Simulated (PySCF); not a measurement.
NMR shielding calculation of C4H12BGe (charge −1)

The run: NMR shielding calculation of C4H12BGe, charge −1, SMILES CB[C](C)(C)[GeH2-]. Method and program: GIAO PBE0/pcSseg-1 NMR shielding, non-relativistic, IEF-PCM dimethylsulfoxide (PySCF 2.14.0).

The geometry comes from this level: GFN2-xTB, coordinate held. Figures and captions count atoms from 1; the log counts them from 0 in places.

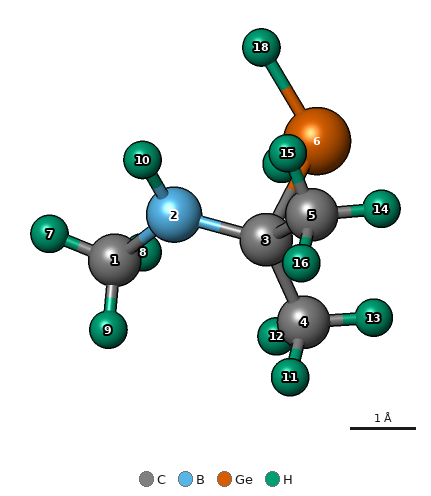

Figure 1. The structure (ball-and-stick view, seen at an oblique angle; atoms are numbered from 1 in the order of the input). Sticks mark near contacts. Bond lengths as drawn: B–C 1.50 to 1.61 Å, B–H 1.19 Å, C–C 1.51 to 1.52 Å, C–Ge 2.22 Å, C–H 1.09 to 1.10 Å and Ge–H 1.70 to 1.73 Å.

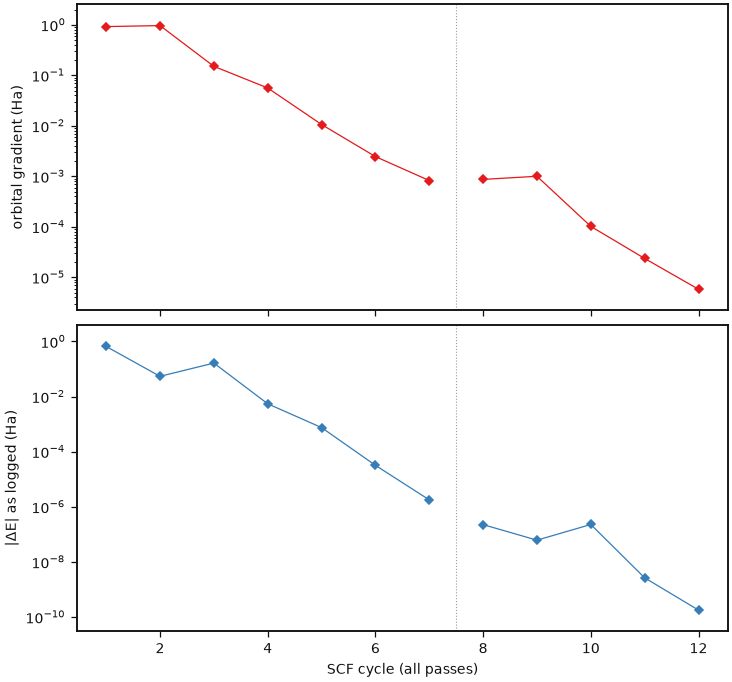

Figure 2. Convergence of the self-consistent field: orbital gradient and size of the energy change against the SCF cycle. The dotted line marks the change from a coarse to the final integration grid. The first 7 cycles use a coarse grid, the final grid takes over at cycle 8, and the field converges after 12 cycles in all.

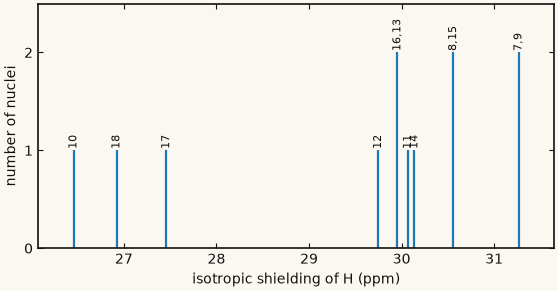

Figure 3. Isotropic shieldings of the hydrogen nuclei in this fixed geometry, labelled by atom number; shielding grows to the right, so chemical shift grows to the left. The least shielded is H10 (26.5 ppm), the most shielded H9 (31.3 ppm).

The input and output of the run follow.

The input
```
{"job": {"kind": "nmr", "xc": "PBE0", "basis": "pcSseg-1", "solvent": "dimethylsulfoxide", "every": 1, "pop": false}, "charge": -1, "multiplicity": 1}
C      2.067223     0.796155     0.020802
B      0.719711     0.317124    -0.709335
C     -0.359134    -0.435207     0.008705
C     -0.127818    -1.074922     1.361865
C     -1.403197    -1.207748    -0.773033
Ge    -1.489613     1.401944     0.541392
H      2.742103     1.340472    -0.643740
H      1.834762     1.460220     0.852780
H      2.635287    -0.042105     0.435883
H      0.596205     0.557886    -1.868153
H      0.329496    -2.067925     1.259135
H      0.530880    -0.460252     1.971479
H     -1.069943    -1.201678     1.907558
H     -2.343373    -1.293456    -0.215316
H     -1.618103    -0.712110    -1.718625
H     -1.059688    -2.226112    -0.995398
H     -0.532693     2.377188     1.599329
H     -1.485897     2.487019    -0.767458
```

The first line tells a small driver script what to run in PySCF; the rest is the geometry in Å.

Command:
```bash
OMP_NUM_THREADS=1 python <driver script> task.json out
```

The program's output
```
coarse grid: 62984 points
cycle   1  E = -2260.7295699284  dE = -6.606e-01  |g| = 9.247e-01  |ddm| = 3.715e+00
cycle   2  E = -2260.6751258250  dE =  5.444e-02  |g| = 9.676e-01  |ddm| = 1.506e+00
cycle   3  E = -2260.8397848326  dE = -1.647e-01  |g| = 1.509e-01  |ddm| = 1.009e+00
cycle   4  E = -2260.8452633913  dE = -5.479e-03  |g| = 5.629e-02  |ddm| = 2.115e-01
cycle   5  E = -2260.8460153304  dE = -7.519e-04  |g| = 1.064e-02  |ddm| = 5.745e-02
cycle   6  E = -2260.8460474084  dE = -3.208e-05  |g| = 2.465e-03  |ddm| = 2.151e-02
cycle   7  E = -2260.8460491957  dE = -1.787e-06  |g| = 8.258e-04  |ddm| = 4.387e-03
final grid: 133544 points
cycle   8  E = -2260.8459380552  dE = -2.261e-07  |g| = 8.711e-04  |ddm| = 4.386e-03
cycle   9  E = -2260.8459379935  dE =  6.162e-08  |g| = 1.004e-03  |ddm| = 1.579e-03
cycle  10  E = -2260.8459382222  dE = -2.287e-07  |g| = 1.022e-04  |ddm| = 9.232e-04
cycle  11  E = -2260.8459382249  dE = -2.653e-09  |g| = 2.367e-05  |ddm| = 1.215e-04
cycle  12  E = -2260.8459382251  dE = -1.783e-10  |g| = 5.816e-06  |ddm| = 5.461e-05
converged SCF energy = -2260.8459382251

GIAO shielding tensors (ppm)
atom      isotropic    diamagn.    paramagn.     s11        s22        s33       span
  0 C      183.774     250.116     -66.342    170.520    187.329    193.473     22.953
  1 B       60.678     188.993    -128.315      2.639     61.116    118.277    115.638
  2 C      109.825     249.122    -139.297     39.027    112.168    178.279    139.252
  3 C      162.683     246.615     -83.932    149.344    155.257    183.447     34.103
  4 C      156.123     245.175     -89.052    136.709    148.446    183.213     46.504
  5 Ge    1531.771    2755.448   -1223.677   1151.363   1677.095   1766.855    615.492
  6 H       31.250      29.969       1.280     27.121     28.991     37.637     10.515
  7 H       30.552      31.810      -1.258     23.872     32.487     35.297     11.425
  8 H       31.277      30.872       0.405     26.054     30.623     37.155     11.101
  9 H       26.455      31.850      -5.395     23.176     26.821     29.369      6.194
 10 H       30.070      30.323      -0.254     25.567     26.868     37.774     12.207
 11 H       29.746      31.927      -2.181     25.998     28.569     34.673      8.675
 12 H       29.964      30.889      -0.925     25.283     29.633     34.977      9.693
 13 H       30.139      30.498      -0.359     25.725     29.367     35.326      9.601
 14 H       30.564      30.616      -0.053     26.031     28.790     36.870     10.840
 15 H       29.947      29.679       0.268     25.415     26.897     37.529     12.114
 16 H       27.458      29.563      -2.105     20.755     25.427     36.191     15.435
 17 H       26.920      29.253      -2.333     22.340     24.544     33.876     11.537
```

Results in brief

- outcome: converged
- total energy: −2260.845938 hartree
- HOMO: −4.67 eV
- LUMO: 0.49 eV
- isotropic shielding, C: 109.8 to 183.8 ppm
- isotropic shielding, B: 60.7 ppm
- isotropic shielding, Ge: 1531.8 ppm
- isotropic shielding, H: 26.5 to 31.3 ppm
- hardware: 1 CPU thread, shared host
- wall time: 33 s
- peak memory: 1.1 GiB

Remarks

Spin–orbit coupling is left out, which matters for the heavy atoms.

Hardware used: one thread of Intel Xeon Platinum 8488C. The machine was shared with other jobs.
